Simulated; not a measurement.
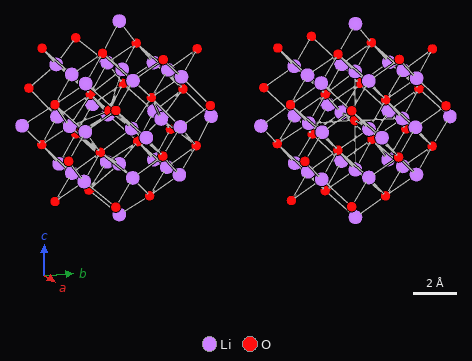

Two geometries of a defect cell of composition Li63O33 (cell charge +3), drawn at one scale. One is the start of a relaxation, the other its converged end. A ball-and-stick model of the atoms within 5.0 Å of the atom that moves most (axes of the cell of the calculation (origin shifted)), seen slightly off an axis.

Method: DFT, PBEsol, PAW, plane waves. (plane-wave cutoff 420 eV; k-point mesh 1 × 1 × 1; mesh shifted by (0.25, 0.25, 0.25); no spin polarisation; atoms relaxed in a fixed cell; force threshold 0.03 eV/Å; at most 80 steps)

### Which geometry has the lower energy?

The left one is the relaxed one. The atoms of the start lie slightly off their symmetric places, so part of the fall in energy undoes that. An O atom moves most: 0.69 Å along [0 −1 1]. By element the largest moves are O 0.69 Å, Li 0.27 Å. The cell stays as it was. Among the contacts that change: O–O 1.954 → 1.393 Å, Li–O 2.291 → 2.602 Å, Li–O 2.317 → 2.038 Å, Li–O 2.339 → 2.608 Å. Among the angles between lasting bonds that change: Li–O–Li 179.3° → 141.6°, Li–O–Li 90.8° → 124.9°, O–Li–O 55.2° → 80.1°. The energy falls by 2.099 eV per cell of the calculation in 9 geometry steps. The largest force component goes from 0.77 to 0.021 eV/Å. The run took 110 s on 7 threads of Arm Neoverse-V2, peak memory 1.7 GiB.

Limits of the set-up: the cell is charged, on a uniform background, and energies carry no finite-size correction.
